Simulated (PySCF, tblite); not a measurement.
# C2H9ClGeSi: geometry, infrared bands and NMR shifts

Aim: predict the infrared bands and NMR shifts of C2H9ClGeSi (`[CH3][Ge@@H]([Cl])[CH2][SiH3]`).

Computed with tblite 0.8.0 and PySCF 2.14.0, with density-fitted response routines of our own, on a single molecule in the gas phase. Atoms are numbered from 0 throughout.

**1. The molecule as given**

14 atoms, charge 0, multiplicity 1; geometry from: force field or distance geometry start.

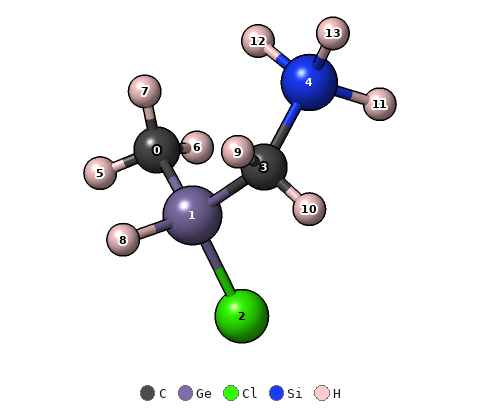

The starting geometry (carbon dark grey, germanium purple, chlorine green, silicon blue, hydrogen pink), atoms numbered; sticks join atoms by distance.

**2. Optimising the geometry with GFN2-xTB**

Job settings and geometry (Å):

```
{"job": {"kind": "relax", "xc": "GFN2-xTB", "basis": "xTB"}, "charge": 0, "multiplicity": 1}
C     -1.661900     0.900700    -0.032200
Ge    -1.018400    -0.767800     0.675800
Cl    -1.626000    -2.395100    -0.617900
C      0.899400    -0.799800     0.925300
Si     1.809300     0.467900    -0.045800
H     -2.750700     0.980200     0.269800
H     -1.558400     0.955800    -1.146500
H     -1.166000     1.787900     0.432700
H     -1.674200    -0.990400     2.075200
H      1.184900    -0.699000     2.011700
H      1.277100    -1.817400     0.631700
H      2.186500    -0.088500    -1.370400
H      1.019700     1.706100    -0.208900
H      3.078000     0.758800     0.657400
```

On the command line:

```
OMP_NUM_THREADS=1 python probes_run.py task.json out
```

The driver reads the jobs from task.json and runs them one after another.

Log:

```text
step      E/eV     max force
  0    -465.31409    2.411
  1    -465.49744    0.608
  2    -465.53003    0.432
  3    -465.54523    0.454
  4    -465.56986    0.384
  5    -465.58217    0.314
  6    -465.59032    0.248
  7    -465.59549    0.292
  8    -465.59967    0.202
  9    -465.60287    0.208
 10    -465.60542    0.123
 11    -465.60711    0.139
 12    -465.60852    0.116
 13    -465.61018    0.159
 14    -465.61217    0.169
 15    -465.61406    0.117
 16    -465.61550    0.109
 17    -465.61682    0.101
 18    -465.61860    0.145
 19    -465.62080    0.147
 20    -465.62270    0.112
 21    -465.62407    0.096
 22    -465.62535    0.106
 23    -465.62699    0.132
 24    -465.62899    0.131
 25    -465.63079    0.144
 26    -465.63220    0.120
 27    -465.63377    0.109
 28    -465.63619    0.173
 29    -465.63909    0.183
 30    -465.64130    0.130
 31    -465.64268    0.124
 32    -465.64391    0.111
 33    -465.64551    0.142
 34    -465.64774    0.181
 35    -465.65014    0.160
 36    -465.65215    0.113
 37    -465.65384    0.116
 38    -465.65546    0.118
 39    -465.65716    0.180
 40    -465.65880    0.145
 41    -465.66049    0.105
 42    -465.66137    0.093
 43    -465.66244    0.104
 44    -465.66359    0.127
 45    -465.66461    0.105
 46    -465.66544    0.099
 47    -465.66610    0.084
 48    -465.66689    0.089
 49    -465.66829    0.138
 50    -465.66983    0.160
 51    -465.67210    0.147
 52    -465.67384    0.093
 53    -465.67486    0.058
 54    -465.67553    0.064
 55    -465.67635    0.085
 56    -465.67752    0.093
 57    -465.67908    0.091
 58    -465.68067    0.095
 59    -465.68191    0.070
 60    -465.68272    0.067
 61    -465.68351    0.054
 62    -465.68411    0.051
 63    -465.68451    0.045
 64    -465.68477    0.043
 65    -465.68500    0.038
 66    -465.68531    0.058
 67    -465.68573    0.073
 68    -465.68615    0.063
 69    -465.68641    0.033
 70    -465.68649    0.015
 71    -465.68653    0.013
 72    -465.68656    0.015
 73    -465.68660    0.014
 74    -465.68663    0.009
```

Along the way: (not every step is listed)

| step | energy from step 0 (eV) | largest force (eV/Å) |
| --- | --- | --- |
| 0 | 0.0000 | 2.4107 |
| 1 | -0.1833 | 0.6085 |
| 2 | -0.2159 | 0.4323 |
| 3 | -0.2311 | 0.4536 |
| 4 | -0.2558 | 0.3841 |
| 5 | -0.2681 | 0.3140 |
| 6 | -0.2762 | 0.2477 |
| 7 | -0.2814 | 0.2924 |
| 8 | -0.2856 | 0.2023 |
| 14 | -0.2981 | 0.1691 |
| 20 | -0.3086 | 0.1123 |
| 26 | -0.3181 | 0.1205 |
| 32 | -0.3298 | 0.1113 |
| 38 | -0.3414 | 0.1176 |
| 44 | -0.3495 | 0.1268 |
| 50 | -0.3557 | 0.1597 |
| 56 | -0.3634 | 0.0927 |
| 62 | -0.3700 | 0.0505 |
| 68 | -0.3721 | 0.0627 |
| 69 | -0.3723 | 0.0334 |
| 70 | -0.3724 | 0.0153 |
| 71 | -0.3724 | 0.0135 |
| 72 | -0.3725 | 0.0154 |
| 73 | -0.3725 | 0.0142 |
| 74 | -0.3725 | 0.0093 |

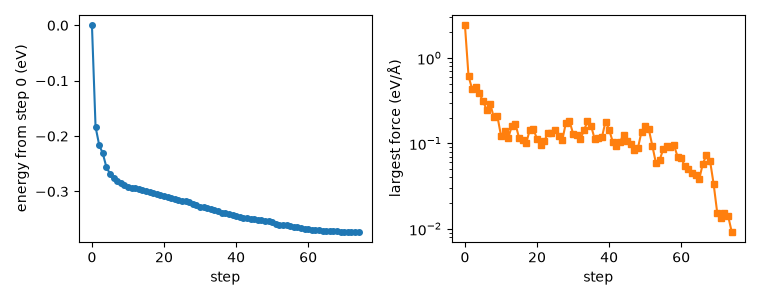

Energy and largest force along the relaxation.

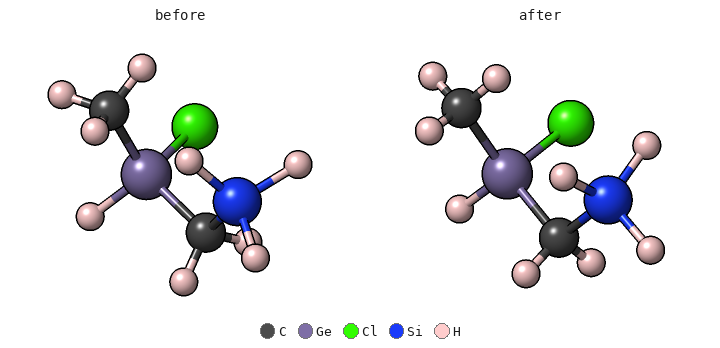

The geometry before (left) and after (right).

Close pairs (by a distance rule), those that changed most:

| bond | before (Å) | after (Å) | change (Å) |
| --- | --- | --- | --- |
| C3–Si4 | 1.838 | 1.899 | +0.061 |
| C0–Ge1 | 1.923 | 1.980 | +0.057 |
| Ge1–C3 | 1.934 | 1.986 | +0.052 |
| Ge1–Cl2 | 2.166 | 2.117 | -0.048 |
| C0–H5 | 1.133 | 1.087 | -0.046 |
| C3–H9 | 1.128 | 1.089 | -0.039 |
| C3–H10 | 1.124 | 1.089 | -0.035 |
| C0–H6 | 1.120 | 1.087 | -0.033 |

The next job starts from the end point, and lists it.

**3. Harmonic vibrations with GFN2-xTB**

Job settings and geometry (Å):

```
{"job": {"kind": "ir", "xc": "GFN2-xTB", "basis": "xTB"}, "charge": 0, "multiplicity": 1}
C     -1.830659     0.913370     0.042605
Ge    -1.002188    -0.768585     0.680573
Cl    -1.245449    -2.209092    -0.852154
C      0.932865    -0.635734     1.108648
Si     1.935460     0.343399    -0.173198
H     -2.894039     0.773774    -0.133080
H     -1.368607     1.223510    -0.891130
H     -1.705179     1.709269     0.769803
H     -1.774543    -1.329203     1.880910
H      1.034077    -0.171337     2.088063
H      1.330890    -1.645972     1.194481
H      1.678946    -0.160155    -1.522816
H      1.552573     1.757981    -0.093895
H      3.355174     0.198304     0.159050
```

Log:

```text
mode    cm-1     km/mol
  1      41.3      0.79
  2      95.3      0.80
  3     104.2      0.48
  4     123.3      0.45
  5     149.0      1.54
  6     150.5      2.14
  7     197.0      5.96
  8     361.5     39.10
  9     467.7      3.54
 10     493.3     17.73
 11     561.5     16.06
 12     579.4      2.59
 13     617.5     75.70
 14     656.5    271.85
 15     683.7    139.53
 16     762.7     10.99
 17     766.5     80.01
 18     781.4    350.89
 19     787.6    171.99
 20     794.7    456.43
 21     809.2     62.81
 22     989.9      0.76
 23    1094.4     60.31
 24    1318.2      9.57
 25    1430.2      1.12
 26    1454.7      0.68
 27    1457.1      0.68
 28    1765.7    483.70
 29    2226.3    276.97
 30    2250.5    353.75
 31    2265.3    250.18
 32    2975.4     38.59
 33    2983.6     13.12
 34    3017.0     21.99
 35    3020.3     17.35
 36    3034.1     19.17
```

Which atoms move in the most intense modes:

```csv
cm⁻¹,km/mol,atoms
656,271.9,"H8 54 %, C3 18 %"
781,350.9,"H13 41 %, H12 20 %, H11 11 %"
788,172.0,"H12 41 %, H11 41 %"
795,456.4,"H13 21 %, H11 15 %, H12 14 %, H6 12 %"
1766,483.7,H8 98 %
2226,277.0,H12 97 %
2250,353.8,H13 97 %
2265,250.2,H11 97 %
```

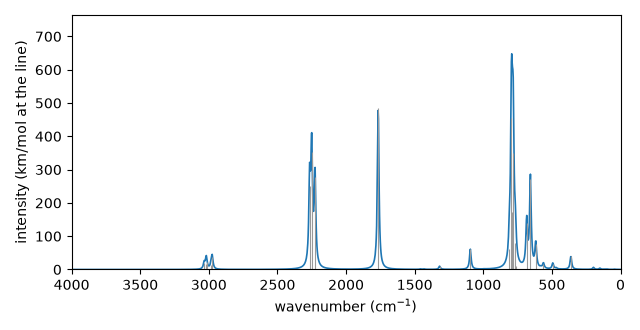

The infrared spectrum from these modes, unscaled. Lines are broadened to a width of 14 cm⁻¹ (Lorentzian).

**4. Nuclear shieldings: PBE0/pcSseg-1**

Same as in step 3 but for these lines:

```diff
@@ -1,2 +1,2 @@
-{"job": {"kind": "ir", "xc": "GFN2-xTB", "basis": "xTB"}, "charge": 0, "multiplicity": 1}
+{"job": {"kind": "nmr", "xc": "PBE0", "basis": "pcSseg-1"}, "charge": 0, "multiplicity": 1}
 C     -1.830659     0.913370     0.042605
```

Level: GIAO PBE0/pcSseg-1 NMR shielding, non-relativistic, gas phase.

Log:

```text
coarse grid: 52752 points
cycle   1  E = -2907.3837115481  dE = -5.854e-01  |g| = 9.678e-01  |ddm| = 3.333e+00
cycle   2  E = -2907.3379597409  dE =  4.575e-02  |g| = 1.057e+00  |ddm| = 1.186e+00
cycle   3  E = -2907.4767763878  dE = -1.388e-01  |g| = 8.072e-02  |ddm| = 7.423e-01
cycle   4  E = -2907.4778339808  dE = -1.058e-03  |g| = 2.156e-02  |ddm| = 8.972e-02
cycle   5  E = -2907.4779580513  dE = -1.241e-04  |g| = 4.864e-03  |ddm| = 2.651e-02
cycle   6  E = -2907.4779634044  dE = -5.353e-06  |g| = 1.752e-03  |ddm| = 5.713e-03
final grid: 107480 points
cycle   7  E = -2907.4780161084  dE =  4.444e-07  |g| = 2.218e-03  |ddm| = 3.826e-03
cycle   8  E = -2907.4780150364  dE =  1.072e-06  |g| = 3.028e-03  |ddm| = 4.796e-03
cycle   9  E = -2907.4780174019  dE = -2.366e-06  |g| = 1.701e-04  |ddm| = 2.745e-03
cycle  10  E = -2907.4780174089  dE = -6.990e-09  |g| = 2.505e-05  |ddm| = 1.952e-04
cycle  11  E = -2907.4780174090  dE = -1.064e-10  |g| = 2.018e-06  |ddm| = 1.815e-05
converged SCF energy = -2907.4780174090

GIAO shielding tensors (ppm)
atom      isotropic    diamagn.    paramagn.     s11        s22        s33       span
  0 C      182.813     251.792     -68.979    169.989    183.390    195.060     25.070
  1 Ge    1282.042    2755.346   -1473.304   1162.141   1316.145   1367.840    205.699
  2 Cl     995.820    1149.598    -153.778    940.824   1011.141   1035.496     94.673
  3 C      187.421     255.815     -68.393    168.622    191.654    201.988     33.366
  4 Si     427.077     879.814    -452.737    407.583    410.609    463.040     55.457
  5 H       30.866      28.669       2.197     25.730     27.953     38.914     13.183
  6 H       30.913      31.739      -0.826     26.201     29.230     37.309     11.108
  7 H       31.393      30.597       0.796     26.186     28.151     39.843     13.658
  8 H       25.859      28.001      -2.142     19.124     20.699     37.755     18.632
  9 H       31.580      31.230       0.350     26.049     28.396     40.295     14.246
 10 H       31.280      30.623       0.657     25.792     29.022     39.025     13.232
 11 H       27.609      29.700      -2.091     23.403     27.432     31.991      8.587
 12 H       27.783      30.015      -2.232     23.787     26.752     32.811      9.023
 13 H       27.570      28.673      -1.103     23.665     24.948     34.098     10.433
```

It took 24 s on 1 thread of Arm Neoverse V1, shared host; peak memory 0.83 GiB.

The references, computed at this level on geometries of the same kind, shield at (ppm): 1H TMS 31.72, 13C TMS 186.9, 29Si TMS 349.2, 73Ge GeMe4 1331, 35Cl HCl 950. Their shielding less the atom's gives the shift. The references are single molecules in the gas phase. Atoms listed in one row are averaged.

| atoms | environment | σ (ppm) | δ (ppm) |
| --- | --- | --- | --- |
| C0 | methyl carbon bonded to Ge | 182.8 | 4.1 |
| C3 | sp3 CH2 bonded to Ge and Si | 187.4 | -0.5 |
| H8 | hydrogen on a germanium bonded to 2 C, Cl | 25.86 | 5.86 |
| H11, H12, H13 | hydrogen on a silicon bonded to C | 27.65 | 4.06 |
| H5, H6, H7 | hydrogen on a methyl carbon bonded to Ge | 31.06 | 0.66 |
| H10 | hydrogen on an sp3 CH2 bonded to Ge and Si | 31.28 | 0.44 |
| H9 | hydrogen on an sp3 CH2 bonded to Ge and Si | 31.58 | 0.14 |
| Ge1 | germanium bonded to 2 C, Cl, H | 1282 | 49 |
| Cl2 | chlorine bonded to Ge | 996 | -46 |
| Si4 | silicon bonded to C, 3 H | 427.1 | -77.9 |

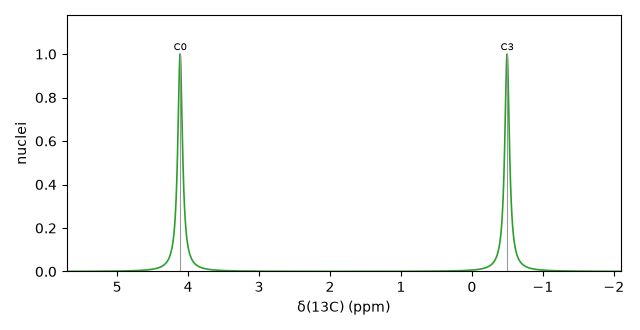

13C lines at the computed shifts, without couplings. Lines are broadened to a width of 0.08 ppm (Lorentzian).

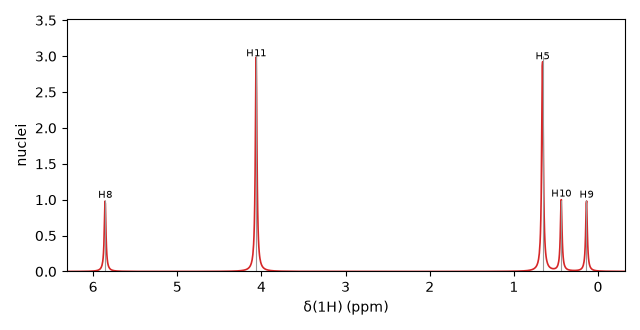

1H lines at the computed shifts, without couplings. Lines are broadened to a width of 0.02 ppm (Lorentzian).

The run also stored atomic charges by several schemes (e):

| atoms | Mulliken | IAO | Hirshfeld | ESP fit |
| --- | --- | --- | --- | --- |
| C0 | -0.54 | -0.68 | -0.20 | -0.48 |
| Ge1 | 0.59 | 0.83 | 0.40 | 0.51 |
| Cl2 | -0.35 | -0.33 | -0.17 | -0.25 |
| C3 | -0.79 | -0.79 | -0.24 | -0.45 |
| Si4 | 0.50 | 0.60 | 0.31 | 0.48 |

IAO charges:

C0 -0.68; Ge1 0.83; Cl2 -0.33; C3 -0.79; Si4 0.60; H5 0.17; H6 0.16; H7 0.16; H8 -0.10; H9 0.17; H10 0.17; H11 -0.11; H12 -0.12; H13 -0.11

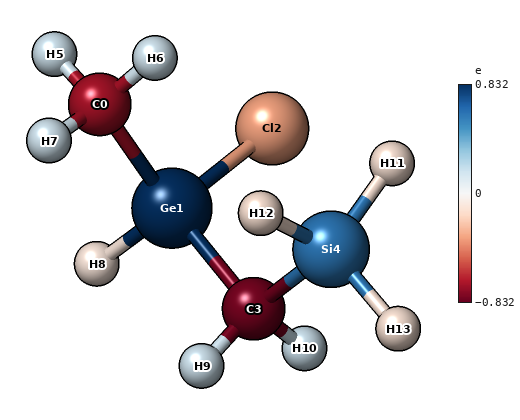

IAO charges, as colours on the atoms.

Mayer bond orders: C0–Ge1 1.02, Ge1–Cl2 0.94, Ge1–C3 0.97, C3–Si4 0.89.

**5. What came out**

```
                                                              quantity                             value
                             strongest single infrared mode (GFN2-xTB)             1766 cm⁻¹, 484 km/mol
                                          zero-point energy (GFN2-xTB)                     59.0 kcal/mol
                                13C shifts against TMS (PBE0/pcSseg-1)                     4.1, -0.5 ppm
1H shifts against TMS (PBE0/pcSseg-1, means over atoms taken as alike)  5.86, 4.06, 0.66, 0.44, 0.14 ppm
                             73Ge shifts against GeMe4 (PBE0/pcSseg-1)                            49 ppm
                               35Cl shifts against HCl (PBE0/pcSseg-1)                           -46 ppm
                               29Si shifts against TMS (PBE0/pcSseg-1)                         -77.9 ppm
```

**Reading.** Over 74 steps the energy fell by 0.373 eV; of the close pairs, C3–Si4 changed most, 1.838 to 1.899 Å. All 36 modes are real, so the xTB geometry is a minimum. The strongest single mode, at 1766 cm⁻¹, moves mainly H8. Unscaled tight-binding wavenumbers are off by several per cent, some by more. Its intensities can rank the bands wrongly. At PBE0/pcSseg-1: Shielding is most anisotropic at Ge1 (span 206 ppm, paramagnetic term -1473 ppm). Spin-orbit coupling is left out, which matters for shieldings and couplings at and beside the heavy atoms.
